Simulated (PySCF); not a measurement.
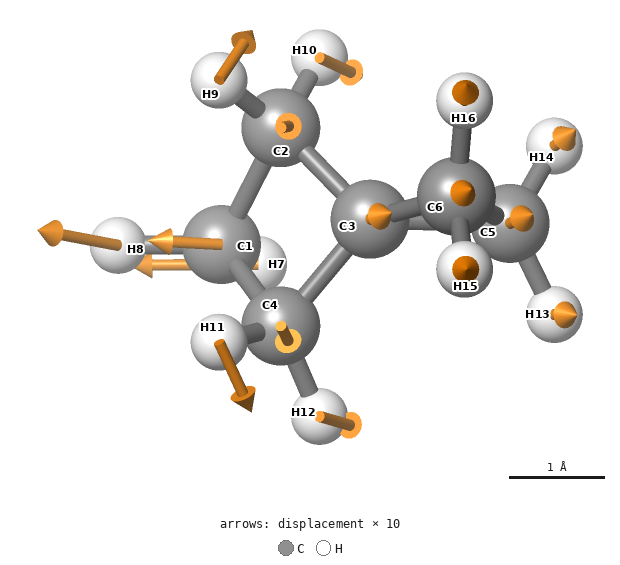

This is a relaxation of C$_{6}$H$_{10}$. The starting structure is drawn; orange arrows show the displacements, magnified 10 times. The two geometries are superimposed by the best rigid fit.

A ball-and-stick model, seen at a tilt.

The start comes from MMFF94s.

Method: PBE0-D3(BJ)/def2-SVP geometry optimisation, gas phase (PySCF 2.14.0, density-fitted response routines). 

**Atoms of which element are displaced furthest, and by how much?**

Hydrogen: up to 0.14 Å, against 0.08 Å for carbon.

**What did the optimiser do to the structure, and how much energy did it gain?**

The largest move after the best rigid fit is that of H7, 0.14 Å. By element the largest moves are H 0.14 Å, C 0.08 Å. Among the contacts that change: C2–C3 1.482 → 1.526 Å, C5–H13 1.084 → 1.094 Å, C1–H8 1.094 → 1.100 Å, C1–C2 1.539 → 1.545 Å. Bond angles that change, for instance: C1–C4–C3 85.1° → 87.9°, C1–C4–H12 114.9° → 117.5°, C2–C3–C6 127.0° → 129.4°. Over 11 geometry steps the energy falls by 0.173 eV. Cost: 80 s on 1 thread of Arm Neoverse V2 (shared host).
